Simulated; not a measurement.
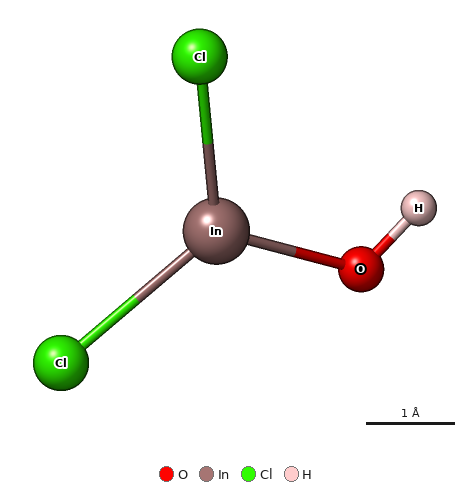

Fig. 1: The structure as given in the input (ball-and-stick view, seen at a tilt). Sticks mark near contacts.

InHCl₂O: single-point calculation

InHCl₂O, SMILES [OH][In]([Cl])[Cl], computed with CAM-B3LYP/def2-SVP, RKS, core potentials def2-SVP.

The geometry was optimised with B3LYP/def2-SVP.

**The input**
```yaml
crystal:
  periodic: [false, false, false]
  atoms:
    - {symbol: O, position_ang: [-0.361554, 1.540781, -0.143500]}
    - {symbol: In, position_ang: [-0.077234, -0.430360, -0.093964]}
    - {symbol: Cl, position_ang: [1.757442, -1.367572, 1.039576]}
    - {symbol: Cl, position_ang: [-1.603838, -1.823168, -1.187284]}
    - {symbol: H, position_ang: [0.335084, 2.006619, 0.343673]}
basis:
  gaussian: {orbitals: def2-SVP}
hamiltonian: {xc: {name: CAM-B3LYP}}
```

Machine: 1 thread of Arm Neoverse V1, 24 GiB of memory available, shared host.

Launched with:
```bash
dft run molecule.yaml --threads 1 --pin off --max-ram 3480MiB --events-out events.jsonl --progress --plain --runs-dir runs
```

**What the program printed**
```
Functional definition: CAM-B3LYP
  name "CAM-B3LYP"
  parameter alpha = 0.19
  parameter beta = 0.46
  parameter omega = 0.33/bohr
  parameter ac = 0.81
  exchange = (1 - alpha - beta)*b88_x + beta*b88_x_sr(omega) + alpha*exact_x + beta*exact_x_lr(omega)
  correlation = (1 - ac)*vwn5_c + ac*lyp_c
836 factors; integrals over basis functions are off by at most 4.3e-4 eV
251 factors; integrals over basis functions are off by at most 6.1e-6 eV
mean field evaluation 1: about -32269.3789 eV, gradient 5.3e1 eV
mean field evaluation 2: about -32253.2242 eV, gradient 1.0e2 eV
mean field evaluation 4: about -32275.0844 eV, gradient 4.3e0 eV
mean field evaluation 8: about -32275.1861 eV, gradient 1.9e-1 eV
mean field evaluation 16: about -32275.1862 eV, gradient 5.7e-5 eV
mean field -32275.18620479 eV, -1186.0912161192 hartree, gradient 1.1e-5 eV, S^2 0.000000; 0 other end points of the search recorded, 0 dependent functions left out
reference -32275.18632506 eV, -1186.0912205391 hartree; 32, 32 occupied and 49, 49 virtual orbitals, 836 factors
Total energy: -32275.18632506 eV, -1186.0912205391 hartree
```

**Results in brief**

```json
{"quantity": "outcome", "value": "converged"}
{"quantity": "total energy", "value": "−1186.091221 hartree"}
{"quantity": "basis functions", "value": "81"}
{"quantity": "SCF solution under orbital rotations", "value": "stable"}
{"quantity": "wall time", "value": "3.6 s"}
{"quantity": "peak memory", "value": "0.18 GiB"}
```
